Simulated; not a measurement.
Geometry relaxation of CHN (charge +1)

System: CHN (hydrogen isocyanide), charge +1, multiplicity 2.
Method: MP2/aug-cc-pVDZ, UHF.

The geometry was optimised with MP2/aug-cc-pVDZ. Figures and captions count atoms from 1; the log counts them from 0 in places.

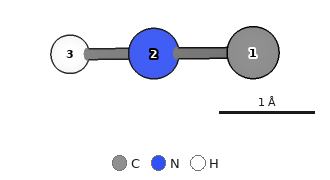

Fig. 1: The structure as given in the input (ball-and-stick view, seen at a tilt; atoms are numbered from 1 in the order of the input).

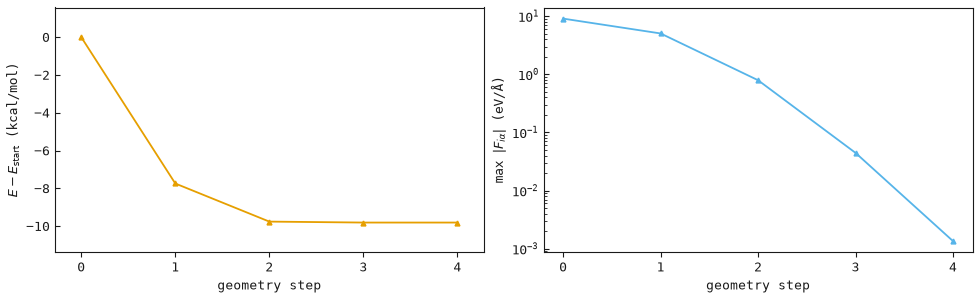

Fig. 2: Progress of the relaxation, step by step (the first geometry is step 0 here and step 1 in the log).

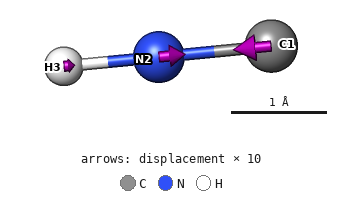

Fig. 3: The starting structure with the displacements as pink arrows, magnified 10 times (ball-and-stick view, seen at a tilt). The two geometries are laid on each other by the best rigid fit. C1 moves most after the best rigid fit: 0.041 Å. By element the largest moves are C 0.041 Å, N 0.029 Å, H 0.012 Å. Among the contacts that change: C1–N2 1.192 → 1.122 Å, N2–H3 1.006 → 1.023 Å. The energy falls by 9.81 kcal/mol in 4 geometry steps. Largest force component: 9.1 eV/Å at the start, 0.0014 eV/Å at the end. (Atoms are counted from 1 in the order of the input.)

The input and output of the run follow.

## Input
```yaml
crystal:
  periodic: [false, false, false]
  atoms:
    - {symbol: C, position_ang: [-0.636036, 0.901353, -0.246406]}
    - {symbol: "N", position_ang: [0.035077, -0.049321, 0.013617]}
    - {symbol: H, position_ang: [0.600958, -0.852033, 0.232789]}
basis:
  gaussian: {orbitals: aug-cc-pVDZ}
total_charge: 1
magnetization: {spin_polarized: true, initial_magnetization: 1}
correlation: {method: mp2}
relax: {}
```

Command:
```bash
dft run job.yaml --threads 1 --pin off --max-ram 3480MiB --events-out events.jsonl --progress --plain --runs-dir runs
```

## Log
```
The last accepted step is kept in runs//last_step.txt (removed where the run ends without a failure and the disk answers)
Functional definition: HF
  name "HF"
  exchange = exact_x
  correlation = 0
these checks for a lower state are left out or cut short: cluster_reference
602 factors; integrals over basis functions are off by at most 3.4e-4 eV
mean field evaluation 1: about -2509.3422 eV, gradient 3.8e1 eV
mean field evaluation 2: about -2509.3424 eV, gradient 3.8e1 eV
mean field evaluation 4: about -2515.6259 eV, gradient 3.7e0 eV
mean field evaluation 8: about -2516.1112 eV, gradient 1.3e0 eV
mean field evaluation 16: about -2512.2814 eV, gradient 1.5e1 eV
mean field evaluation 32: about -2515.1201 eV, gradient 2.1e0 eV
mean field evaluation 64: about -2515.4409 eV, gradient 2.4e0 eV
mean field -2516.27043649 eV, -92.4712329516 hartree, gradient 1.7e-6 eV, S^2 1.255115; 4 other end points of the search recorded, 0 dependent functions left out
2 core orbitals not correlated: weight in the atoms' cores, before any rotation towards them, 1.000 or more for the frozen orbitals, at most 0.000 for the correlated occupied ones
reference -2516.27043649 eV, -92.4712329516 hartree; 5, 4 occupied and 48, 49 virtual orbitals, 602 factors
second order -5.95982460 eV of doubles, -0.00000000 eV of singles
the calculation of the forces begins
relax step   1: F+E_penalty+E_count = -2522.23026109 eV  Δ(F+E_penalty+E_count) = +0.000e0 eV  max|allowed force component| = 9.101e0 eV/Å  Δτ_max = 0.0000 Å  (267 SCF iters, accepted)
these checks for a lower state are left out or cut short: starts, cluster_reference, orbital_swaps, neighbouring_geometries, increment
602 factors; integrals over basis functions are off by at most 3.0e-4 eV
mean field -2516.30570469 eV, -92.4725290342 hartree, gradient 1.8e-6 eV, S^2 0.926407; 0 other end points of the search recorded, 0 dependent functions left out
2 core orbitals not correlated: weight in the atoms' cores, before any rotation towards them, 1.000 or more for the frozen orbitals, at most 0.000 for the correlated occupied ones
reference -2516.30570469 eV, -92.4725290342 hartree; 5, 4 occupied and 48, 49 virtual orbitals, 602 factors
second order -6.26026872 eV of doubles, -0.00000000 eV of singles
the calculation of the forces begins
relax step   2: F+E_penalty+E_count = -2522.56597342 eV  Δ(F+E_penalty+E_count) = -3.357e-1 eV  max|allowed force component| = 5.056e0 eV/Å  Δτ_max = 0.0613 Å  (39 SCF iters, accepted)
these checks for a lower state are left out or cut short: starts, cluster_reference, orbital_swaps, neighbouring_geometries, increment
602 factors; integrals over basis functions are off by at most 3.2e-4 eV
mean field -2516.42378058 eV, -92.4768682431 hartree, gradient 2.2e-6 eV, S^2 1.011494; 0 other end points of the search recorded, 0 dependent functions left out
2 core orbitals not correlated: weight in the atoms' cores, before any rotation towards them, 1.000 or more for the frozen orbitals, at most 0.000 for the correlated occupied ones
reference -2516.42378058 eV, -92.4768682431 hartree; 5, 4 occupied and 48, 49 virtual orbitals, 602 factors
second order -6.22960561 eV of doubles, -0.00000000 eV of singles
the calculation of the forces begins
relax step   3: F+E_penalty+E_count = -2522.65338620 eV  Δ(F+E_penalty+E_count) = -8.741e-2 eV  max|allowed force component| = 7.923e-1 eV/Å  Δτ_max = 0.0225 Å  (34 SCF iters, accepted)
these checks for a lower state are left out or cut short: starts, cluster_reference, orbital_swaps, neighbouring_geometries, increment
602 factors; integrals over basis functions are off by at most 3.2e-4 eV
mean field evaluation 96: about -2516.4169 eV, gradient 1.7e-6 eV
mean field -2516.41692480 eV, -92.4766162979 hartree, gradient 1.7e-6 eV, S^2 0.998603; 0 other end points of the search recorded, 0 dependent functions left out
2 core orbitals not correlated: weight in the atoms' cores, before any rotation towards them, 1.000 or more for the frozen orbitals, at most 0.000 for the correlated occupied ones
reference -2516.41692480 eV, -92.4766162979 hartree; 5, 4 occupied and 48, 49 virtual orbitals, 602 factors
second order -6.23865093 eV of doubles, -0.00000000 eV of singles
the calculation of the forces begins
relax step   4: F+E_penalty+E_count = -2522.65557573 eV  Δ(F+E_penalty+E_count) = -2.190e-3 eV  max|allowed force component| = 4.455e-2 eV/Å  Δτ_max = 0.0026 Å  (30 SCF iters, accepted)
these checks for a lower state are left out or cut short: starts, cluster_reference, orbital_swaps, neighbouring_geometries, increment
602 factors; integrals over basis functions are off by at most 3.2e-4 eV
mean field -2516.41637620 eV, -92.4765961370 hartree, gradient 6.1e-6 eV, S^2 0.998058; 0 other end points of the search recorded, 0 dependent functions left out
2 core orbitals not correlated: weight in the atoms' cores, before any rotation towards them, 1.000 or more for the frozen orbitals, at most 0.000 for the correlated occupied ones
reference -2516.41637620 eV, -92.4765961370 hartree; 5, 4 occupied and 48, 49 virtual orbitals, 602 factors
second order -6.23920501 eV of doubles, -0.00000000 eV of singles
the calculation of the forces begins
relax step   5: F+E_penalty+E_count = -2522.65558121 eV  Δ(F+E_penalty+E_count) = -5.471e-6 eV  max|allowed force component| = 1.351e-3 eV/Å  Δτ_max = 0.0003 Å  (26 SCF iters, accepted)
these checks for a lower state are left out or cut short: cluster_reference
602 factors; integrals over basis functions are off by at most 3.2e-4 eV
mean field evaluation 128: about -2514.3586 eV, gradient 4.3e-3 eV
mean field -2516.41637620 eV, -92.4765961370 hartree, gradient 6.1e-6 eV, S^2 0.998058; 6 other end points of the search recorded, 0 dependent functions left out
2 core orbitals not correlated: weight in the atoms' cores, before any rotation towards them, 1.000 or more for the frozen orbitals, at most 0.000 for the correlated occupied ones
reference -2516.41637620 eV, -92.4765961370 hartree; 5, 4 occupied and 48, 49 virtual orbitals, 602 factors
second order -6.23920501 eV of doubles, -0.00000000 eV of singles
the calculation of the forces begins
Total energy: -2522.65558121 eV, -92.7058826919 hartree
Atom 0 at    -0.612686     0.868436    -0.237348 Å, force     0.000581    -0.000678     0.000235 eV/Å
Atom 1 at     0.018548    -0.026255     0.007188 Å, force     0.000258    -0.000673     0.000078 eV/Å
Atom 2 at     0.594137    -0.842182     0.230160 Å, force    -0.000839     0.001351    -0.000313 eV/Å
Dipole moment:     0.008250    -0.011725     0.003194 e Å
Checks for a lower state left out: cluster_reference
```

## Trajectory as extended XYZ (Å, eV, eV/Å), 5 frames, from step=1 to step=5
```
3
Properties=species:S:1:pos:R:3:forces:R:3 step=1 energy=-2522.23026
C    -0.6360    0.9014   -0.2464    5.9402  -8.4138   2.3016
N     0.0351   -0.0493    0.0136   -6.4256   9.1012  -2.4897
H     0.6010   -0.8520    0.2328    0.4853  -0.6874   0.1881
3
Properties=species:S:1:pos:R:3:forces:R:3 step=2 energy=-2522.56597
C    -0.6015    0.8525   -0.2330   -3.5678   5.0557  -1.3822
N     0.0136   -0.0190    0.0053    3.5349  -5.0108   1.3693
H     0.5879   -0.8335    0.2277    0.0329  -0.0449   0.0129
3
Properties=species:S:1:pos:R:3:forces:R:3 step=3 energy=-2522.65339
C    -0.6142    0.8704   -0.2379    0.5214  -0.7373   0.2021
N     0.0198   -0.0278    0.0077   -0.5612   0.7923  -0.2176
H     0.5944   -0.8427    0.2302    0.0398  -0.0550   0.0155
3
Properties=species:S:1:pos:R:3:forces:R:3 step=4 energy=-2522.65558
C    -0.6127    0.8684   -0.2374    0.0236  -0.0323   0.0092
N     0.0188   -0.0263    0.0073   -0.0333   0.0445  -0.0131
H     0.5940   -0.8421    0.2301    0.0096  -0.0123   0.0038
3
Properties=species:S:1:pos:R:3:forces:R:3 step=5 energy=-2522.65558
C    -0.6127    0.8684   -0.2373    0.0006  -0.0007   0.0002
N     0.0185   -0.0263    0.0072    0.0003  -0.0007   0.0001
H     0.5941   -0.8422    0.2302   -0.0008   0.0014  -0.0003
```

## Summary

- outcome: converged
- total energy: −92.705883 hartree
- SCF energy: −92.476596 hartree
- MP2 energy: −92.705883 hartree
- correlation energy: −0.229287 hartree
- basis functions: 55
- largest force: 0.002 eV/Å
- ⟨S²⟩: 0.998
- SCF solution under orbital rotations: stable
- hardware: 1 thread of Arm Neoverse V2, 24 GiB of memory available, shared host
- wall time: 5.7 s
- peak memory: 0.12 GiB

⟨S²⟩ is 1.00 against 0.75 for a pure state: the solution is spin-contaminated.
